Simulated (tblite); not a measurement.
# C4H10AlBS2: geometry relaxation (part 1 of 4)

System: C4H10AlBS2.
Method: GFN2-xTB geometry optimisation, gas phase (tblite 0.8.0).

It belongs to a series of runs on one base structure; here: H on C replaced by BH2.

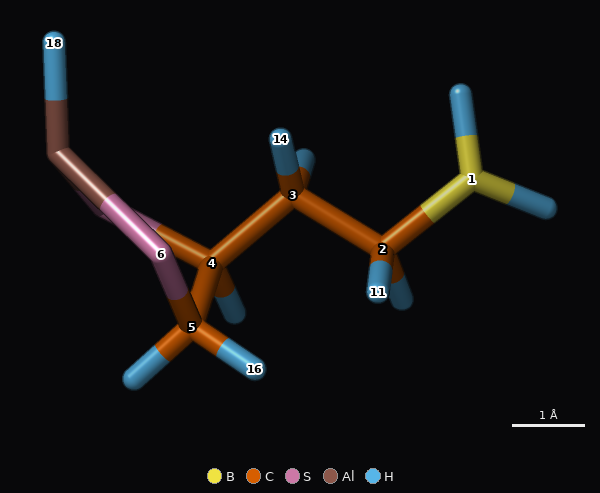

The structure as given in the input (stick view, seen at a tilt; atoms are numbered from 1 in the order of the input). Sticks mark near contacts. Bond lengths as drawn: Al–H 1.59 Å, Al–S 2.28 to 2.29 Å, B–C 1.61 Å, B–H 1.19 Å, C–C 1.50 Å, C–H 1.10 to 1.12 Å and C–S 1.81 to 1.82 Å.

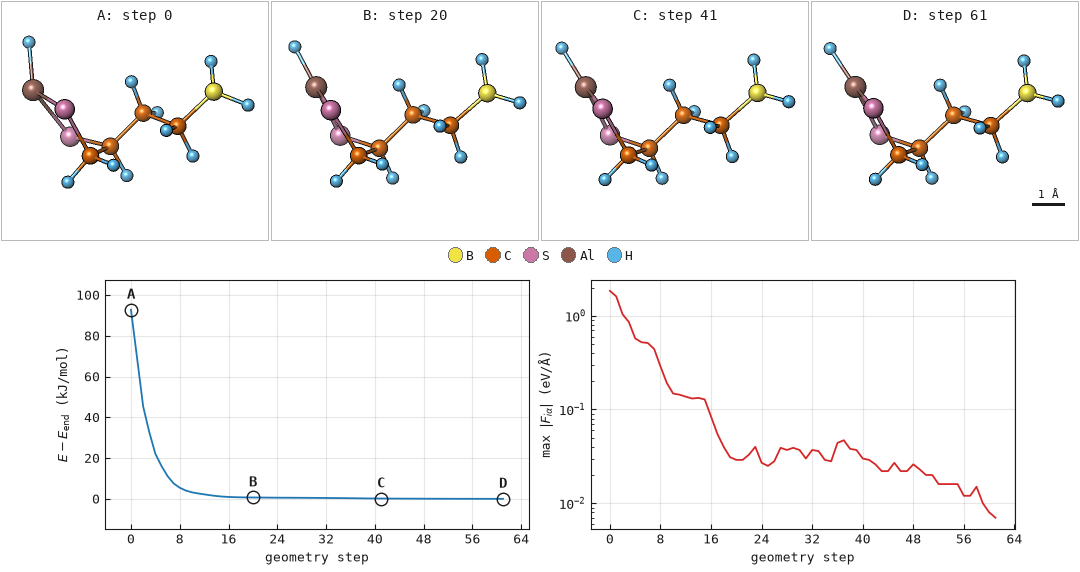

Frames of the relaxation (ball-and-stick view, seen at a tilt) above the curves, on which the letters mark them (steps are counted from 0).

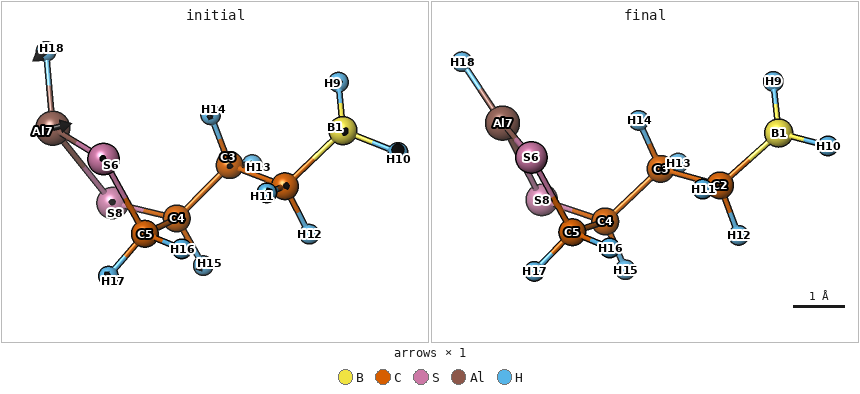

Before (left) and after (right) the relaxation, at one scale (ball-and-stick view, seen at a tilt). The black arrows give the displacements, at true length. Over 61 geometry steps the energy falls by 92.7 kJ/mol. Largest force component: 1.8 eV/Å at the start, 0.007 eV/Å at the end. The atom that moves furthest after the best rigid fit is Al7 (0.41 Å). By element the largest moves are Al 0.41 Å, H 0.37 Å, B 0.17 Å, C 0.13 Å, S 0.11 Å. Distances before and after: S6–Al7 2.286 → 2.202 Å, Al7–S8 2.283 → 2.200 Å, Al7–H18 1.591 → 1.513 Å, C4–S8 1.807 → 1.861 Å. Among the angles that change: S6–Al7–S8 93.4° → 105.0°, C4–S8–Al7 96.3° → 88.3°, S6–Al7–H18 120.6° → 127.5°. (Atoms are counted from 1 in the order of the input.)

The input that produced these results follows, with the program's output.

## Input
```
{"job": {"kind": "relax", "xc": "GFN2-xTB", "basis": "xTB"}, "charge": 0, "multiplicity": 1}
B      2.523800     1.180400     0.328600
C      1.548100    -0.021700    -0.095600
C      0.319700     0.499400    -0.774400
C     -0.558500    -0.654700    -1.155700
C     -1.027700    -1.514800    -0.018900
S     -2.014900    -0.513200     1.140800
Al    -3.272000     0.567500    -0.432600
S     -1.972500    -0.157200    -2.164500
H      2.229900     2.294700     0.051300
H      3.681800     0.931600     0.252400
H      1.301500    -0.575200     0.835800
H      2.146900    -0.701600    -0.758400
H      0.673700     0.950300    -1.733800
H     -0.186900     1.266900    -0.163300
H      0.081100    -1.320100    -1.792300
H     -0.191100    -1.932700     0.563500
H     -1.620200    -2.388500    -0.384300
H     -3.671400     2.095200    -0.239900
```

The first line tells a small driver script what to run in tblite; the rest is the geometry in Å.

Run as:
```bash
OMP_NUM_THREADS=1 python <driver script> task.json out
```

## Output
```
step      E/eV     max force
  0    -611.38550    2.120
  1    -611.63025    1.622
  2    -611.87706    1.126
  3    -612.00728    1.096
  4    -612.11767    0.722
  5    -612.17943    0.544
  6    -612.23116    0.559
  7    -612.26855    0.449
  8    -612.29025    0.332
  9    -612.30479    0.246
 10    -612.31368    0.188
 11    -612.31925    0.184
 12    -612.32400    0.161
 13    -612.32844    0.156
 14    -612.33244    0.171
 15    -612.33534    0.167
 16    -612.33714    0.114
 17    -612.33832    0.075
 18    -612.33913    0.055
 19    -612.33957    0.040
 20    -612.33982    0.032
 21    -612.34005    0.041
 22    -612.34035    0.049
 23    -612.34066    0.048
 24    -612.34089    0.034
 25    -612.34103    0.026
 26    -612.34117    0.033
 27    -612.34133    0.042
 28    -612.34153    0.039
 29    -612.34170    0.040
 30    -612.34187    0.038
 31    -612.34209    0.037
 32    -612.34237    0.049
 33    -612.34270    0.040
 34    -612.34302    0.037
 35    -612.34332    0.038
 36    -612.34364    0.048
 37    -612.34402    0.053
 38    -612.34440    0.040
 39    -612.34470    0.037
 40    -612.34494    0.036
 41    -612.34515    0.033
 42    -612.34534    0.031
 43    -612.34548    0.029
 44    -612.34560    0.027
 45    -612.34572    0.034
 46    -612.34585    0.031
 47    -612.34598    0.027
 48    -612.34608    0.030
 49    -612.34617    0.028
 50    -612.34626    0.025
 51    -612.34635    0.022
 52    -612.34643    0.021
 53    -612.34649    0.018
 54    -612.34654    0.018
 55    -612.34659    0.018
 56    -612.34662    0.012
 57    -612.34665    0.013
 58    -612.34668    0.016
 59    -612.34670    0.013
 60    -612.34672    0.010
 61    -612.34673    0.008
```

## Trajectory as extended XYZ (Å, eV, eV/Å), 45 of the 62 frames kept, from step=0 to step=61
```
18
Properties=species:S:1:pos:R:3:forces:R:3 step=0 energy=-611.38550
B     2.5238    1.1804    0.3286    0.5910  -0.1640  -1.7360
C     1.5481   -0.0217   -0.0956    1.6620   0.3400   1.2710
C     0.3197    0.4994   -0.7744    0.1660   0.4520  -0.9570
C    -0.5585   -0.6547   -1.1557    0.4610  -0.9370  -0.6190
C    -1.0277   -1.5148   -0.0189   -0.4040  -0.7720   0.3890
S    -2.0149   -0.5132    1.1408   -0.9550   0.1150   0.3370
Al   -3.2720    0.5675   -0.4326    1.8450   0.0750   0.0560
S    -1.9725   -0.1572   -2.1645   -1.0790   0.3990  -0.3850
H     2.2299    2.2947    0.0513   -0.1170  -0.2960   0.6330
H     3.6818    0.9316    0.2524   -0.2870   0.0900   0.6850
H     1.3015   -0.5752    0.8358    0.0970   0.1160  -0.5770
H     2.1469   -0.7016   -0.7584   -0.7360   0.3420   0.5580
H     0.6737    0.9503   -1.7338   -0.4960   0.1010   0.6470
H    -0.1869    1.2669   -0.1633    0.0360  -0.3690  -0.2750
H     0.0811   -1.3201   -1.7923   -0.5900   0.3620   0.0410
H    -0.1911   -1.9327    0.5635   -0.2740   0.2310  -0.1610
H    -1.6202   -2.3885   -0.3843    0.2450   0.6550   0.2000
H    -3.6714    2.0952   -0.2399   -0.1640  -0.7390  -0.1070
18
Properties=species:S:1:pos:R:3:forces:R:3 step=1 energy=-611.63025
B     2.5322    1.1781    0.3038    0.5520   0.0460  -1.2890
C     1.5718   -0.0168   -0.0775    0.4800   0.5220   0.2810
C     0.3221    0.5059   -0.7881    0.3290  -0.2940   0.0130
C    -0.5519   -0.6681   -1.1645   -0.0240  -0.2680  -0.0600
C    -1.0335   -1.5258   -0.0134   -0.1690   0.0050   0.1650
S    -2.0286   -0.5116    1.1456   -0.7410  -0.0430   0.2740
Al   -3.2456    0.5686   -0.4318    1.6100   0.1850   0.0640
S    -1.9879   -0.1515   -2.1700   -0.7190   0.2370  -0.3030
H     2.2282    2.2905    0.0604   -0.1250  -0.1810   0.5150
H     3.6777    0.9329    0.2622    0.0380   0.0570   0.5860
H     1.3029   -0.5736    0.8276    0.0630   0.0060  -0.2130
H     2.1363   -0.6967   -0.7505   -0.4470   0.1520   0.4360
H     0.6666    0.9518   -1.7245   -0.2500   0.3030   0.1170
H    -0.1864    1.2616   -0.1673   -0.0070  -0.3290  -0.2730
H     0.0727   -1.3150   -1.7917   -0.2720  -0.0230  -0.2880
H    -0.1950   -1.9294    0.5612   -0.1440   0.1150  -0.0050
H    -1.6167   -2.3792   -0.3814   -0.0290   0.2350   0.0860
H    -3.6737    2.0846   -0.2414   -0.1460  -0.7240  -0.1040
18
Properties=species:S:1:pos:R:3:forces:R:3 step=3 energy=-612.00728
B     2.5727    1.1842    0.2087    0.2110   0.2460  -0.0590
C     1.6080    0.0134   -0.0535   -0.8570  -0.0430  -0.6820
C     0.3398    0.4910   -0.7942   -0.0980  -0.3080   0.2770
C    -0.5534   -0.6870   -1.1710   -0.3250   0.4310   0.1470
C    -1.0477   -1.5256    0.0001   -0.0400   0.5610  -0.0810
S    -2.0831   -0.5178    1.1686   -0.0660  -0.4490   0.2960
Al   -3.1245    0.5866   -0.4265    0.6130   0.5390   0.0890
S    -2.0378   -0.1351   -2.1939    0.3460  -0.1590  -0.1940
H     2.2186    2.2799    0.0989   -0.0840   0.3000   0.1250
H     3.6865    0.9366    0.3074    0.6700  -0.0110   0.2980
H     1.3093   -0.5702    0.8110    0.1300   0.1250   0.2890
H     2.1041   -0.6872   -0.7193    0.1910  -0.3220  -0.0610
H     0.6468    0.9733   -1.7136    0.0020   0.2030  -0.2090
H    -0.1873    1.2358   -0.1870   -0.1420  -0.1490   0.0010
H     0.0503   -1.3175   -1.8141   -0.1510  -0.3040  -0.3630
H    -0.2060   -1.9201    0.5616   -0.0150   0.0340   0.1900
H    -1.6201   -2.3620   -0.3749   -0.2950  -0.1880   0.0080
H    -3.6849    2.0279   -0.2496   -0.0880  -0.5070  -0.0720
18
Properties=species:S:1:pos:R:3:forces:R:3 step=4 energy=-612.11767
B     2.5956    1.1929    0.1655    0.0570   0.0210   0.3380
C     1.6044    0.0232   -0.0579   -0.4310  -0.1580  -0.5570
C     0.3431    0.4801   -0.7939   -0.2980   0.0570  -0.1240
C    -0.5610   -0.6857   -1.1723   -0.1660   0.2060  -0.1350
C    -1.0559   -1.5132    0.0045   -0.0680   0.1660  -0.0840
S    -2.1086   -0.5326    1.1869    0.1180  -0.4660   0.2380
Al   -3.0558    0.6090   -0.4218    0.3150   0.4460   0.0930
S    -2.0501   -0.1320   -2.2098    0.5730  -0.2070  -0.1400
H     2.2122    2.2836    0.1190    0.0250   0.3060  -0.0080
H     3.7079    0.9379    0.3351    0.3980   0.0480   0.1340
H     1.3159   -0.5645    0.8105    0.1560   0.2660   0.3050
H     2.0949   -0.6915   -0.7075    0.2610  -0.4000  -0.2120
H     0.6375    0.9870   -1.7123   -0.0040   0.0290  -0.0960
H    -0.1915    1.2206   -0.1952   -0.2270  -0.0140   0.1760
H     0.0352   -1.3254   -1.8322   -0.3080  -0.1370  -0.0810
H    -0.2116   -1.9147    0.5665   -0.1090   0.1060   0.1130
H    -1.6287   -2.3582   -0.3714   -0.1750  -0.0300   0.0790
H    -3.6921    1.9899   -0.2550   -0.1180  -0.2370  -0.0380
18
Properties=species:S:1:pos:R:3:forces:R:3 step=6 energy=-612.23116
B     2.6205    1.2007    0.1395   -0.1720  -0.1430   0.5120
C     1.5926    0.0250   -0.0849    0.3870  -0.1220  -0.0570
C     0.3304    0.4756   -0.8048   -0.1250   0.1990  -0.2460
C    -0.5765   -0.6796   -1.1835   -0.0160  -0.1830  -0.1820
C    -1.0684   -1.4985    0.0057   -0.0610  -0.2470  -0.0400
S    -2.1305   -0.5705    1.2162    0.0960  -0.1600  -0.0480
Al   -2.9623    0.6507   -0.4117    0.2810  -0.0360   0.0700
S    -2.0353   -0.1377   -2.2327    0.2920  -0.0060   0.0040
H     2.2100    2.2989    0.1397    0.2300  -0.0380  -0.0760
H     3.7437    0.9434    0.3700   -0.1780   0.1280  -0.0640
H     1.3320   -0.5404    0.8220    0.1580   0.4470  -0.0230
H     2.0957   -0.7159   -0.7059    0.0360  -0.2220  -0.1860
H     0.6259    1.0023   -1.7152   -0.0810  -0.0280  -0.0660
H    -0.2092    1.2045   -0.1934   -0.2180   0.0410   0.1960
H     0.0010   -1.3389   -1.8524   -0.2650  -0.0100   0.1510
H    -0.2253   -1.9018    0.5755   -0.1290   0.1410  -0.0330
H    -1.6450   -2.3526   -0.3625   -0.0290   0.0940   0.0820
H    -3.7081    1.9412   -0.2624   -0.2070   0.1440   0.0060
18
Properties=species:S:1:pos:R:3:forces:R:3 step=7 energy=-612.26855
B     2.6235    1.2004    0.1485   -0.1700  -0.1410   0.3590
C     1.5934    0.0212   -0.1002    0.4420   0.0170   0.0780
C     0.3216    0.4780   -0.8128    0.0890   0.0690  -0.0810
C    -0.5840   -0.6794   -1.1908    0.0730  -0.2110  -0.0170
C    -1.0735   -1.4972    0.0039   -0.0440  -0.2330  -0.0140
S    -2.1332   -0.5892    1.2248    0.0260   0.0140  -0.1240
Al   -2.9260    0.6651   -0.4064    0.2200  -0.1050   0.0530
S    -2.0187   -0.1412   -2.2400    0.0050   0.1320   0.0030
H     2.2155    2.3046    0.1435    0.2440  -0.1540  -0.0420
H     3.7533    0.9485    0.3792   -0.3130   0.1220  -0.0700
H     1.3418   -0.5201    0.8275    0.1270   0.4010  -0.1500
H     2.0993   -0.7318   -0.7119   -0.0960  -0.0850  -0.1050
H     0.6210    1.0068   -1.7198   -0.1310   0.0030  -0.0650
H    -0.2215    1.2007   -0.1868   -0.1140  -0.0360   0.0800
H    -0.0169   -1.3453   -1.8561   -0.1210  -0.0510   0.1280
H    -0.2329   -1.8939    0.5785   -0.0490   0.0900  -0.0640
H    -1.6525   -2.3499   -0.3577   -0.0190   0.0300   0.0270
H    -3.7190    1.9291   -0.2647   -0.1680   0.1380   0.0050
18
Properties=species:S:1:pos:R:3:forces:R:3 step=8 energy=-612.29025
B     2.6215    1.1979    0.1620   -0.1010  -0.0760   0.1750
C     1.5996    0.0192   -0.1093    0.2810   0.1120   0.0460
C     0.3183    0.4799   -0.8175    0.1840  -0.0520   0.0500
C    -0.5873   -0.6818   -1.1943    0.1110  -0.1260   0.1080
C    -1.0768   -1.4997    0.0022   -0.0220  -0.1260   0.0000
S    -2.1332   -0.5999    1.2273   -0.0160   0.0950  -0.1140
Al   -2.9032    0.6719   -0.4023    0.1070  -0.0290   0.0300
S    -2.0081   -0.1411   -2.2439   -0.1510   0.1970  -0.0110
H     2.2232    2.3055    0.1443    0.1970  -0.1690   0.0030
H     3.7536    0.9536    0.3827   -0.2880   0.0850  -0.0250
H     1.3497   -0.5012    0.8286    0.0910   0.2880  -0.1390
H     2.1004   -0.7429   -0.7179   -0.1430   0.0040  -0.0350
H     0.6162    1.0094   -1.7244   -0.1540   0.0170  -0.0450
H    -0.2306    1.1980   -0.1813   -0.0090  -0.1140  -0.0220
H    -0.0286   -1.3505   -1.8560    0.0070  -0.1170   0.0610
H    -0.2378   -1.8881    0.5792    0.0330   0.0210  -0.0550
H    -1.6576   -2.3488   -0.3547   -0.0370  -0.0620  -0.0250
H    -3.7280    1.9250   -0.2658   -0.0910   0.0510  -0.0020
18
Properties=species:S:1:pos:R:3:forces:R:3 step=10 energy=-612.31368
B     2.6169    1.1933    0.1805    0.0300   0.0590  -0.0580
C     1.6153    0.0235   -0.1187   -0.1060   0.0760  -0.1120
C     0.3235    0.4780   -0.8196    0.0590  -0.1110   0.0500
C    -0.5852   -0.6888   -1.1925    0.0360   0.0140   0.0550
C    -1.0813   -1.5065    0.0007    0.0040   0.0200   0.0060
S    -2.1347   -0.6060    1.2257   -0.0100   0.0900  -0.0290
Al   -2.8761    0.6808   -0.3972   -0.0890   0.1480  -0.0120
S    -2.0050   -0.1310   -2.2484   -0.0610   0.1470   0.0470
H     2.2394    2.2994    0.1465    0.0470  -0.0020   0.0540
H     3.7423    0.9620    0.3869   -0.0130  -0.0190   0.0810
H     1.3620   -0.4697    0.8249    0.0400   0.0810   0.0310
H     2.0945   -0.7534   -0.7248   -0.0680   0.0420   0.0140
H     0.6030    1.0128   -1.7302   -0.1250  -0.0070   0.0010
H    -0.2387    1.1881   -0.1781    0.0980  -0.1470  -0.0640
H    -0.0392   -1.3627   -1.8539    0.0900  -0.1380   0.0030
H    -0.2400   -1.8823    0.5778    0.0840  -0.0710  -0.0140
H    -1.6650   -2.3520   -0.3534   -0.0260  -0.1180  -0.0480
H    -3.7404    1.9208   -0.2673    0.0100  -0.0620  -0.0040
```

The GFN2-xTB geometry optimisation behind this (18 atoms in its input) took 0.95 s (wall time) on one thread of Arm Neoverse N1, with a peak memory of 0.18 GiB. The host was shared with other jobs.
